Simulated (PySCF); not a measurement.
C4H13FOSi3

```yaml
atoms:
  - { symbol: C, position_ang: [-2.1226, 0.8760, -1.9495] }
  - { symbol: Si, position_ang: [-1.4826, -0.6950, -1.0903] }
  - { symbol: C, position_ang: [-2.3057, -0.8291, 0.6289] }
  - { symbol: Si, position_ang: [0.8287, -0.7331, -0.8702] }
  - { symbol: C, position_ang: [1.3287, -0.1498, 0.8981] }
  - { symbol: C, position_ang: [0.6727, 1.1452, 1.0911] }
  - { symbol: O, position_ang: [0.2972, 1.8311, 0.1676] }
  - { symbol: Si, position_ang: [3.2055, 0.1032, 1.0932] }
  - { symbol: F, position_ang: [3.4419, 0.7486, 2.5548] }
  - { symbol: H, position_ang: [-3.2087, 0.9179, -1.9589] }
  - { symbol: H, position_ang: [-1.7812, 0.9283, -2.9792] }
  - { symbol: H, position_ang: [-1.7576, 1.7623, -1.4389] }
  - { symbol: H, position_ang: [-1.9395, -1.8634, -1.8756] }
  - { symbol: H, position_ang: [-1.9800, -1.7217, 1.1565] }
  - { symbol: H, position_ang: [-3.3888, -0.8705, 0.5557] }
  - { symbol: H, position_ang: [-2.0559, 0.0290, 1.2478] }
  - { symbol: H, position_ang: [1.6019, 0.0731, -1.8205] }
  - { symbol: H, position_ang: [1.4391, -2.0753, -0.9650] }
  - { symbol: H, position_ang: [1.0274, -0.8433, 1.6866] }
  - { symbol: H, position_ang: [0.5357, 1.4879, 2.1347] }
  - { symbol: H, position_ang: [3.8822, -1.1812, 1.1464] }
  - { symbol: H, position_ang: [3.7513, 1.0793, 0.1694] }
```

Geometry: GFN2-xTB.

Level of theory: PySCF 2.14.0, PBE0/pcSseg-1, SCF density, gas phase, non-relativistic.

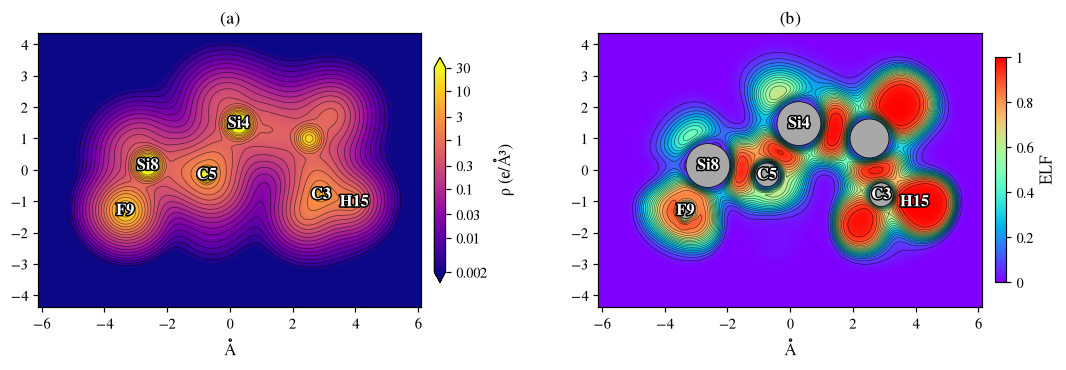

Figure 1. (a) total electron density; (b) ELF on the plane of atoms Si4, C5 and Si8. Grey discs cover the atomic cores in the ELF map.

### Read the bonding off the picture.

The section cuts through C, Si, F and H sites. Si–F (1.62 Å): ρ is about 1.1 e/Å³ halfway; the ELF peaks at about 0.85 in the valence shell of F, 0.5 Å from its nucleus, and is about 0.55 at the midpoint. C–Si (1.93 Å): the density is about 0.84 e/Å³ at the midpoint; the ELF peaks at about 0.95 between the atoms: a covalent bond. C–H (1.09 Å): ρ at the midpoint is about 1.9 e/Å³; the ELF climbs to about 1 towards the hydrogen, as it does in any bond to H; an ordinary covalent bond to hydrogen. The ELF also peaks beside F9, away from the bonds: lone-pair regions.

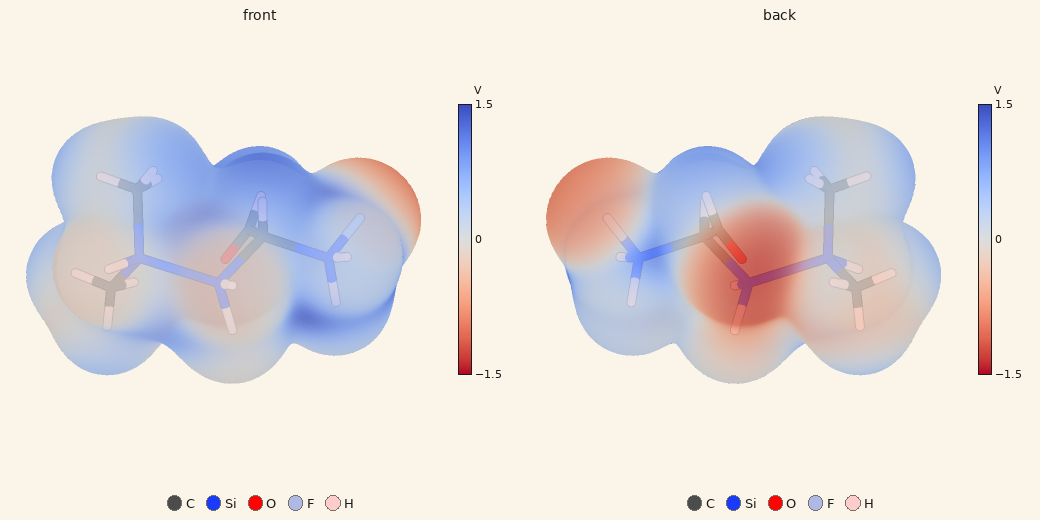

Figure 2. The electrostatic potential painted on the density surface at 0.001 e/bohr³, seen from the front and from behind; red is negative and blue positive.

### Which sites attract a positive test charge, and which a negative one?

A positive charge is drawn to the negative regions and a negative charge to the positive ones. The most negative region (about −1.2 V) lies over O7, the most positive (about +1.1 V) over Si8 and H19. O7 is a likely acceptor of a hydrogen bond.

### What dipole moment does the calculation give?

Its dipole moment is 1.70 D.

Run time: the PBE0/pcSseg-1 NMR shielding run behind this (22 atoms in its input) took 68 s of wall time on one thread of Arm Neoverse V2, with a peak memory of 1.1 GiB. The host was shared, so the time is rough.
